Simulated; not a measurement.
## Electronic structure of C2H6ClFSi in real space

Input file:

```
crystal:
  periodic: [false, false, false]
  atoms:
    - {symbol: C, position_ang: [-0.852167, 0.965277, -0.324225]}
    - {symbol: C, position_ang: [-1.081485, -0.464954, -3.124631]}
    - {symbol: Cl, position_ang: [1.841522, -0.046639, -1.802805]}
    - {symbol: F, position_ang: [-0.345104, -1.815640, -0.720300]}
    - {symbol: Si, position_ang: [-0.203359, -0.361288, -1.474666]}
    - {symbol: H, position_ang: [-0.745356, 1.967922, -0.784952]}
    - {symbol: H, position_ang: [-1.925652, 0.795780, -0.101485]}
    - {symbol: H, position_ang: [-0.292145, 0.963711, 0.631759]}
    - {symbol: H, position_ang: [-2.160983, -0.674518, -2.978070]}
    - {symbol: H, position_ang: [-0.983452, 0.489672, -3.679660]}
    - {symbol: H, position_ang: [-0.650037, -1.272428, -3.748625]}
basis:
  gaussian:
    orbitals: def2-TZVPD
magnetization:
  spin_polarized: false
hamiltonian:
  xc: pbe0
output: {forces: true, orbitals: {seedname: orbitals}}
```

Command:

```sh
dft run input.yaml --threads 2 --pin off --max-ram 4350MiB --events-out events.jsonl --progress --plain --runs-dir runs
```

Geometry: BLYP-D3(BJ)/def2-SVP.

The calculation used an electronic-structure code, isolated molecule in a Gaussian basis; Kohn-Sham density functional theory, functional PBE0.

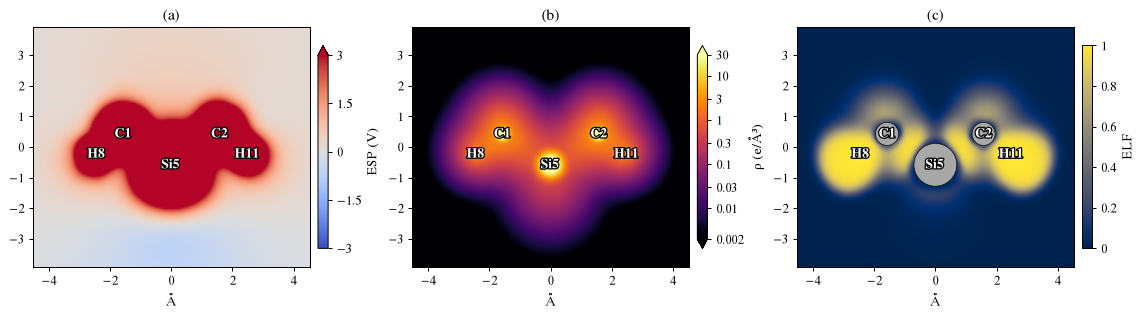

Figure 1. (a) electrostatic potential; (b) electron density; (c) ELF on the plane of atoms Si5, C2 and H11. Grey discs cover the atomic cores in the ELF map.

**Describe what can be read from this map.**

Atoms in the plane: C, Si and H.
C–Si (1.87 Å): the density is about 0.99 e/Å³ at the midpoint; the ELF peaks at about 0.95 between the atoms; a shared electron pair.
C–H (1.11 Å): ρ at the midpoint is about 1.9 e/Å³; the ELF climbs to about 1 towards the hydrogen, as it does in any bond to H: an ordinary covalent bond to hydrogen.
In this plane, outside the dense part of the molecule, the potential is most negative (−0.6 V) near Cl3, which lies off the plane.

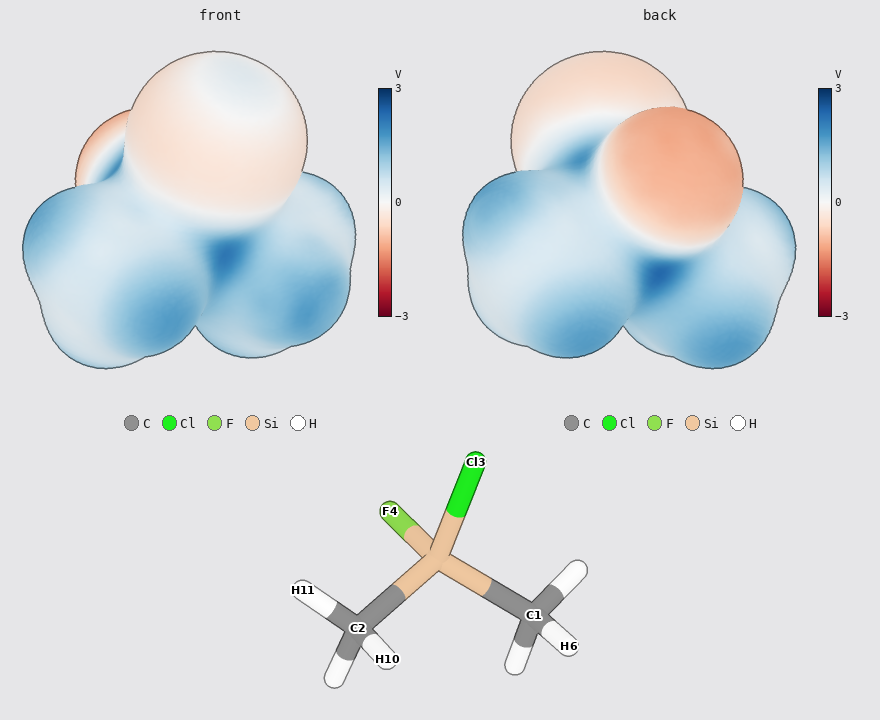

Figure 2. The molecular electrostatic potential painted on the density surface at 0.004 e/bohr³, seen from the front and from behind; the colour scale runs from red (negative) to blue (positive). The bare structure is drawn below in the same view.

**Which sites attract a positive test charge, and which a negative one?**

A positive charge is drawn to the negative regions and a negative charge to the positive ones. The most negative region (about −1.1 V) lies over F4, the most positive (about +2.1 V) over Si5. Cl3 shows a σ-hole: about +0.3 V at the tip opposite its bond, against about −0.4 V on its flanks.

**How polar is the molecule by this calculation?**

Its dipole moment is 2.61 D.

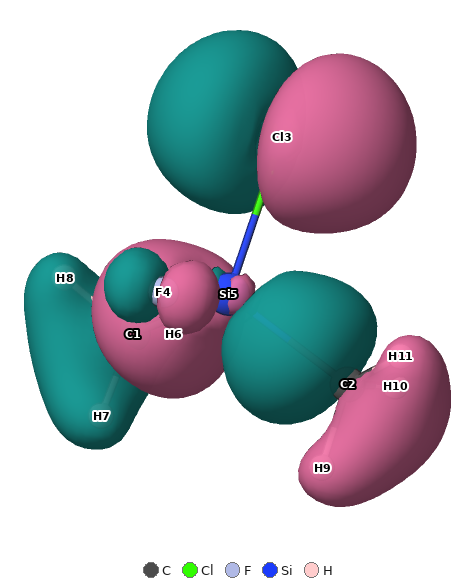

Figure 3. The HOMO at ±0.08 Å⁻³ᐟ² (teal and pink are the two phases), seen at an oblique angle.

**What is the character of this orbital?**

It lies mainly on Cl3 (about 45 %), C1 (about 15 %), C2 (about 15 %) and Si5 (about 15 %). Its energy is −8.77 eV.

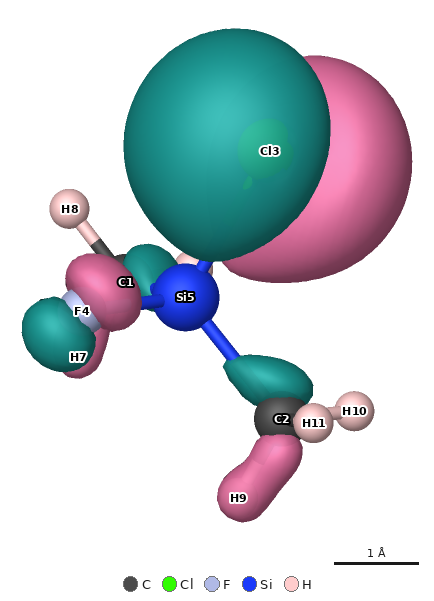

Figure 4. The HOMO−1 at ±0.08 Å⁻³ᐟ² (teal and pink are the two phases), seen at an oblique angle.

**Where does this orbital lie, and at what energy?**

Its weight (Hirshfeld) is mainly on Cl3 (about 85 %); largely a lone pair of Cl3. Its energy is −9.29 eV.

Time and hardware: the run behind this (11 atoms in its input) took 32 s on 2 threads of AMD EPYC (Zen 3). The host was shared, so the time is rough. The program was a development build.
